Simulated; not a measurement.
# Is the response still linear at 0.35 V/Å? 1T-SnBrI 4 layers, AA

The dipole of a slab grows in proportion to a weak field along its normal. Does the weak-field slope carry to a strong field?

Set-up. Plane waves with PAW datasets (the program's set soft_2), PBE-D3(BJ); atoms held at their relaxed places, 18 Å of vacuum, dipole correction, cell area 16.71 Å², 12×12 k-points, smearing 0.05 eV. Without field the slab has a gap of 1.44 eV.

| run | field (V/Å) | dipole (e·Å) |
| --- | --- | --- |
| run 1 | −0.10 | −0.29673 |
| run 2 | 0.00 | −0.10179 |
| run 3 | 0.10 | 0.09335 |
| run 4 | 0.35 | ? |

**Question.** What value belongs in the row marked “?”, and how far can the other rows tell?

A least-squares line through the 3 rows shown has slope 1.950400 and intercept −0.101723; no row lies more than 0.00007 e·Å off it. A perfect conductor with that slope would be 180.95 × 1.95040 / 16.71 = 21.12 Å thick. At 0.35 it gives 1.950400 × 0.35 + (−0.101723) = 0.58092 e·Å, beyond the rows fitted. Rounding and scatter of the rows alone allow about ±0.00023 e·Å there.

The run itself gives 0.60480 e·Å: a miss of +0.02388 e·Å. That is 3.5 % of the induced dipole, a departure from the straight line; meanwhile the gap has gone from 1.44 eV to 0.24 eV.

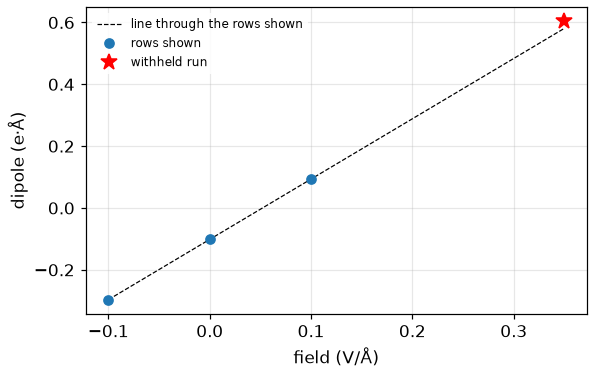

The fit and the withheld run.

**Limits.** Ions are held, so this is the electronic response. Of the series that stay linear within 1 %, this collection keeps about one in seven, and it keeps all that bend. Spin-orbit coupling is left out, which changes the bands of elements this heavy.

Measured cost of this study's runs, whether or not they are used above (PBE-D3(BJ), SnIBr, 12 atoms, k-mesh 12×12×1, cutoff 420 eV), all on 4 threads of Arm Neoverse V1, shared host:

| run | runs | wall time |
| --- | --- | --- |
| cell relaxation | 1 | 21 min |
| SCF, bands and DOS | 2 | 2.5 min each |
| SCF and bands | 4 | 2.1 to 2.4 min each |
| relaxation of atoms | 2 | 2.2 to 2.3 min each |
